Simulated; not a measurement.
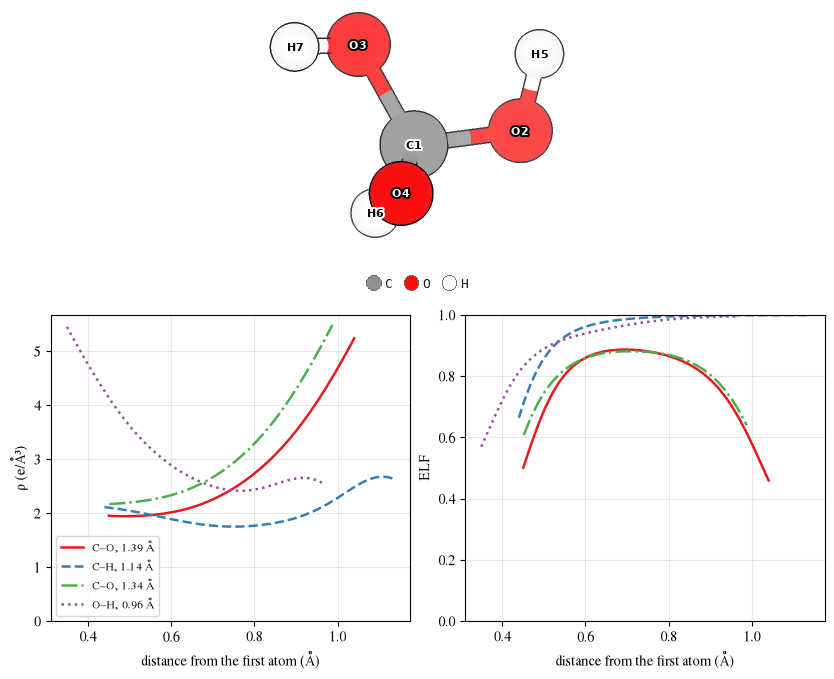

CH3O3 (SMILES [O]C(O)O) (doublet). Total electron density and electron localisation function along straight lines between neighbouring atoms. The curves leave out the atomic cores. The structure is drawn too.

Geometry: PBE0-D3(BJ)/def2-SVP.

Level of theory: isolated molecule in a Gaussian basis; Kohn-Sham density functional theory, functional PBE0.

The calculation's input:

```
crystal:
  periodic: [false, false, false]
  atoms:
    - symbol: C
      position_ang: [-1.054337, 0.084964, 0.093601]
    - symbol: O
      position_ang: [-0.893229, -1.035069, -0.680096]
    - symbol: O
      position_ang: [-0.352165, 1.123139, -0.499741]
    - symbol: O
      position_ang: [-0.837989, -0.042186, 1.408677]
    - symbol: H
      position_ang: [-0.029886, -0.953571, -1.105923]
    - symbol: H
      position_ang: [-2.169632, 0.292516, 0.143948]
    - symbol: H
      position_ang: [-0.209382, 1.799816, 0.172925]
basis:
  gaussian: {orbitals: def2-TZVPD}
magnetization: {spin_polarized: true, initial_magnetization: 1}
hamiltonian: {xc: pbe0}
output: {forces: true, orbitals: {seedname: orbitals}}
```

Run with:

```sh
dft run input.yaml --threads 1 --pin off --max-ram 2610MiB --events-out events.jsonl --progress --plain --runs-dir runs
```

Question: What can be read from the curves?

Answer: C–O (1.39 Å): the density is about 2.2 e/Å³ at the midpoint, with its minimum of 1.9 e/Å³ about 0.5 Å from C; the ELF peaks at about 0.90 between the atoms, as expected for a polar covalent bond.
C–H (1.14 Å): ρ at the midpoint is about 1.9 e/Å³; the ELF climbs to about 1 towards the hydrogen, as it does in any bond to H; an ordinary covalent bond to hydrogen.
C–O (1.34 Å): ρ at the midpoint is about 2.5 e/Å³; the ELF peaks at about 0.90 between the atoms: a shared but strongly polarised pair.
O–H (0.96 Å): ρ is about 3.8 e/Å³ halfway; the ELF climbs to about 1 towards the hydrogen: an ordinary covalent bond to hydrogen.

Time and hardware: the run behind this (7 atoms in its input) took 23 s of wall time on one thread of Arm Neoverse V2. The host was shared with other jobs. The program was a development build.
